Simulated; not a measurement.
# Thickness series of a Mg/MoS2/ZrN junction, part 2 of 7

Aim: the conductance of Mg/MoS2/ZrN junctions as the barrier thickens. The lower electrode is Mg hcp(0001), the upper one ZrN rock salt(111); the barrier is MoS2 3R layers (two layers in the relaxed core). In the first transport cell, after relaxation, the nearest pair of electrode and barrier is Mg–S at 2.58 Å, along the normal, at the lower face and N–S at 3.24 Å, at a slant, too long for a bond, at the upper one. A gap without bonds adds to the barrier. All share a net of side 3.17 Å, which strains the lower electrode by -0.6 %, the upper one by -2.5 % and the barrier by +0.0 %, against typed lattice constants near PBE's. The first steps treat the bulk electrodes alone.

PBE+D3(BJ) DFT, plane waves, PAW files (the session's first sound run).

So far: The structure; Layer spacing of the electrode, 2 atoms, electrode Mg hcp(0001).

### Step 3. Layer spacing of the electrode, 6 atoms, electrode ZrN rock salt(111)

System of this step: ZrN. It takes space group R-3m (No. 166, trigonal). The conventional cell has a = 3.170 Å, b = 3.170 Å, c = 8.109 Å, α = 90.00°, β = 90.00°, γ = 120.00°. Nearest to Zr lie 6 N at 2.28 Å. Nearest to N lie 6 Zr at 2.28 Å. Farther neighbours and most contacts between anions are not listed.

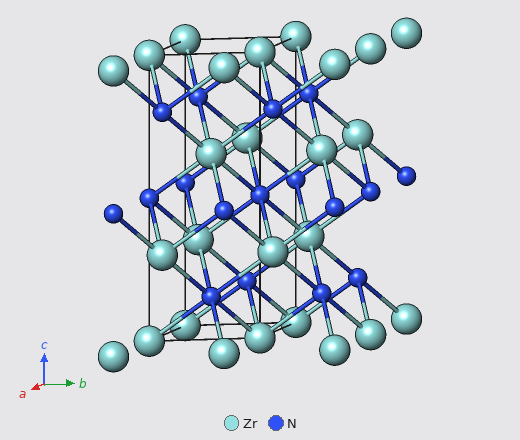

The cell of this step (zirconium light teal, nitrogen blue). Bonds to atoms that aren't drawn are left out. 2×2×1 cells are drawn. Some periodic images of atoms are drawn too.

The electrode is held to the junction's net and relaxed along the normal; its spacing is used for the ideal lead layers.

The input, input.yaml:

```yaml
crystal:
  lattice:
    - [3.17, 0.0, 0.0]
    - [-1.585, 2.74530053, 0.0]
    - [0.0, 0.0, 8.109219576]
  atoms:
    - { symbol: Zr, position: [0.0, 0.0, 0.0] }
    - { symbol: "N", position: [0.3333333333, 0.6666666667, 0.1666666667] }
    - { symbol: Zr, position: [0.6666666667, 0.3333333333, 0.3333333333] }
    - { symbol: "N", position: [0.0, 0.0, 0.5] }
    - { symbol: Zr, position: [0.3333333333, 0.6666666667, 0.6666666667] }
    - { symbol: "N", position: [0.6666666667, 0.3333333333, 0.8333333333] }
kpoints:
  mp_grid: { grid: [12, 12, 4] }
scf:
  occupations: { method: fermi_dirac, width: 0.1 }
  max_iter: 150
hamiltonian:
  xc: pbe
  dispersion: d3bj
relax:
  f_tol: 0.01
  max_steps: 40
  cell: { fix: [a, b, angles] }
```

Launch:

```
$ dft run input.yaml --threads 4 --pin off --max-ram 10240MiB --backend cpu --events-out ev --progress --plain --runs-dir out
```

Numbers of over 12 decimals in the logs are rounded to 6 here.

Log:

```text
[...]
Crystal: 6 atoms, lattice volume = 70.571 Å³
Basis set: ecut = 420 eV, 1395 PW (Γ), exchange–correlation on 48×48×120 points (8 copies of the dense FFT grid, shifted against one another)
Bands: 32, of which v1, the nominal top of the filled ones, is band 26 counted from 1 (25 counted from 0)
Symmetry: 36 space group operations
[...]
k-points: 69 of 576
[...]
SCF iter   1: F=—  HF=-13716.466334 eV  |F-HF|=—  |Δ(HF+E_count)|=         —  Δρ=1.53e-3  dr2=1.56e-3  ethr=1.77e-3  ⟨swp⟩=4.7  Hψ=8506  notcnv=0
[...]
SCF iter   6: F=-13716.464625 eV  HF=-13716.464625 eV  |F-HF|=5.97e-10  |Δ(HF+E_count)|=   2.17e-8  Δρ=2.97e-6  dr2=3.66e-9  ethr=1.96e-10  ⟨swp⟩=4.0  Hψ=6817  notcnv=0
SCF 1 converged in 6 iterations: F = -13716.464625 eV  dr2 = 3.66e-9
[...]
relax step   1: F+E_penalty+E_count = -13716.46462528 eV  Δ(F+E_penalty+E_count) = +0.000e0 eV  max|allowed force component| = 3.987e-27 eV/Å  Δτ_max = 0.0000 Å  P = +1.914 GPa  Ω = 70.571 Å³  fix = [a, b, alpha, beta, gamma]  reactions: a +5.656, b +5.656 GPa  (6 SCF iters, dr2 threshold 1.00e-7 eV, accepted)
Crystal: 6 atoms, lattice volume = 68.950 Å³
Basis set: ecut = 420 eV, 1347 PW (Γ), exchange–correlation on 48×48×120 points (8 copies of the dense FFT grid, shifted against one another)
[...]
SCF iter   5: F=-13716.471493 eV  HF=-13716.471493 eV  |F-HF|=1.17e-8  |Δ(HF+E_count)|=   5.26e-7  Δρ=1.35e-5  dr2=9.80e-8  ethr=1.18e-9  ⟨swp⟩=4.0  Hψ=7821  notcnv=0
SCF 2 converged in 5 iterations: F = -13716.471493 eV  dr2 = 9.80e-8
relax step   2: F+E_penalty+E_count = -13716.47149265 eV  Δ(F+E_penalty+E_count) = -6.867e-3 eV  max|allowed force component| = 2.015e-27 eV/Å  Δτ_max = 0.0000 Å  P = +8.594 GPa  Ω = 68.950 Å³  energy of the carried Pulay correction = +3.744e-3 eV  fix = [a, b, alpha, beta, gamma]  reactions: a +10.340, b +10.340 GPa  (5 SCF iters, dr2 threshold 6.00e-7 eV, accepted)
Crystal: 6 atoms, lattice volume = 69.725 Å³
Basis set: ecut = 420 eV, 1371 PW (Γ), exchange–correlation on 48×48×120 points (8 copies of the dense FFT grid, shifted against one another)
[...]
SCF iter   5: F=-13716.481681 eV  HF=-13716.481681 eV  |F-HF|=5.57e-9  |Δ(HF+E_count)|=   1.27e-7  Δρ=6.14e-6  dr2=2.00e-8  ethr=1.18e-9  ⟨swp⟩=4.0  Hψ=7042  notcnv=0
SCF 3 converged in 5 iterations: F = -13716.481681 eV  dr2 = 2.00e-8
relax step   3: F+E_penalty+E_count = -13716.48168078 eV  Δ(F+E_penalty+E_count) = -1.019e-2 eV  max|allowed force component| = 9.488e-28 eV/Å  Δτ_max = 0.0000 Å  P = +5.300 GPa  Ω = 69.725 Å³  energy of the carried Pulay correction = +1.942e-3 eV  fix = [a, b, alpha, beta, gamma]  reactions: a +8.006, b +8.006 GPa  (5 SCF iters, dr2 threshold 6.00e-7 eV, accepted)
[...]
relax step   4: F+E_penalty+E_count = -13716.48172587 eV  Δ(F+E_penalty+E_count) = -4.509e-5 eV  max|allowed force component| = 7.213e-27 eV/Å  Δτ_max = 0.0000 Å  P = +5.369 GPa  Ω = 69.708 Å³  energy of the carried Pulay correction = +1.981e-3 eV  fix = [a, b, alpha, beta, gamma]  reactions: a +8.055, b +8.055 GPa  (3 SCF iters, dr2 threshold 3.22e-8 eV, accepted)
[...]
relax step   5: F+E_penalty+E_count = -13716.47990404 eV  Δ(F+E_penalty+E_count) = +1.822e-3 eV  max|allowed force component| = 8.517e-29 eV/Å  Δτ_max = 0.0000 Å  P = +5.331 GPa  Ω = 69.708 Å³  fix = [a, b, alpha, beta, gamma]  reactions: a +8.032, b +8.032 GPa  stress off target by 7.29e-2 GPa on what of the cell is left free  SCF on the basis re-selected at this cell (its energy is not comparable with the rows above)  (5 SCF iters)
[...]
relax step   6: F+E_penalty+E_count = -13716.47993259 eV  Δ(F+E_penalty+E_count) = -2.855e-5 eV  max|allowed force component| = 2.221e-27 eV/Å  Δτ_max = 0.0000 Å  P = +5.376 GPa  Ω = 69.697 Å³  energy of the carried Pulay correction = +2.604e-5 eV  fix = [a, b, alpha, beta, gamma]  reactions: a +8.064, b +8.064 GPa  (3 SCF iters, dr2 threshold 1.33e-8 eV, accepted)
[...]
SCF iter   4: F=-13716.479896 eV  HF=-13716.479896 eV  |F-HF|=3.64e-12  |Δ(HF+E_count)|=  4.00e-11  Δρ=4.47e-7  dr2=4.83e-11  ethr=1.00e-12  ⟨swp⟩=4.0  Hψ=7666  notcnv=0
SCF 7 converged in 4 iterations: F = -13716.479896 eV  dr2 = 4.83e-11
relax step   7: F+E_penalty+E_count = -13716.47989592 eV  Δ(F+E_penalty+E_count) = +3.667e-5 eV  max|allowed force component| = 4.083e-28 eV/Å  Δτ_max = 0.0000 Å  P = +5.376 GPa  Ω = 69.697 Å³  fix = [a, b, alpha, beta, gamma]  reactions: a +8.064, b +8.064 GPa  stress off target by 4.48e-4 GPa on what of the cell is left free  SCF on the basis re-selected at this cell (its energy is not comparable with the rows above)  (4 SCF iters)
[...]
SCF converged after 4 iterations
Free energy (F): -13716.479896 eV
[...]
Internal energy: -13716.419384 eV  (E = F + TS)
E sigma→0 (E₀):  -13716.449640 eV
Entropy (-TS):   -0.060512 eV (-10.085 meV/atom)
Fermi energy:    18.347743 eV
[...]
--- Stress (GPa, compression-positive) ---
        8.064315      -0.000000      -0.000000
       -0.000000       8.064315       0.000000
       -0.000000       0.000000      -0.000448
  P = ⅓ Tr σ = 5.3761 GPa (53.761 kbar)
--- Relaxed structure (5 steps of the walk, 5 accepted, 2 SCFs on fresh bases) ---
[...]
cell:  # Å, volume = 69.6971 Å³
    - [3.170000, 0, 0]
    - [-1.585000, 2.745301, 0]
    - [0, 0, 8.008764]
  atoms:
    - { symbol: Zr, position: [0, 0, 0] }
    - { symbol: N, position: [0.333333, 0.666667, 0.166667] }
    - { symbol: Zr, position: [0.666667, 0.333333, 0.333333] }
    - { symbol: N, position: [0, 0, 0.5] }
    - { symbol: Zr, position: [0.333333, 0.666667, 0.666667] }
    - { symbol: N, position: [0.666667, 0.333333, 0.833333] }
```

Elapsed: 10 s, on 4 threads of Arm Neoverse V2, shared host; peak memory 0.47 GiB.

This run has no spin polarisation although its electron count is odd.

The steps of the relaxation:

```csv
step,energy less that of the first step (eV),largest force component (eV/Å),pressure (GPa),volume (Å³)
1,0.0000,0.0000,1.91,70.57
2,-0.0069,0.0000,8.59,68.95
3,-0.0171,0.0000,5.30,69.73
4,-0.0171,0.0000,5.37,69.71
5*,-0.0153,0.0000,5.33,69.71
6,-0.0153,0.0000,5.38,69.70
7*,-0.0153,0.0000,5.38,69.70
```

Relaxation steps marked * repeat the geometry before them on a plane-wave basis chosen anew for their cell, so energy and pressure can jump there.

Forces are held to the 36 operations that the run works with; a distortion that breaks them can't arise in this run.

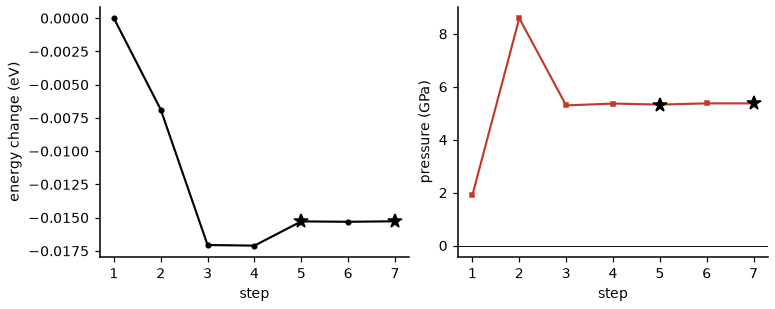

Energy and pressure along the relaxation. Stars mark steps on a basis chosen anew.

```csv
"conventional cell, symmetrised",before,after,change
a (Å),3.170,3.170,+0.0 %
b (Å),3.170,3.170,+0.0 %
c (Å),8.109,8.009,-1.2 %
volume (Å³/atom),11.76,11.62,-1.2 %
```

The relaxed structure:

```xyz
6
Lattice="3.1700 0.0000 0.0000 -1.5850 2.7453 0.0000 0.0000 0.0000 8.0088" Properties=species:S:1:pos:R:3 pbc="T T T"
Zr    0.0000    0.0000    0.0000
N     0.0000    1.8302    1.3348
Zr    1.5850    0.9151    2.6696
N     0.0000    0.0000    4.0044
Zr    0.0000    1.8302    5.3392
N     1.5850    0.9151    6.6740
```

This step gave:

```
free energy  : -13716.4799 eV
Fermi energy : 18.35 eV
pressure     : 5.376 GPa
```

(Part 2 of 7 ends here.)

[Logs are printed without paths, hosts, clocks, repeated set-up lines and the standing remarks that a program may print on its own settings, such as how far it seeks lower states.]

[Hosts, paths, dates, database ids (printed as entryN), source tags and the programs' standing remarks are cut or masked in the printed files.]
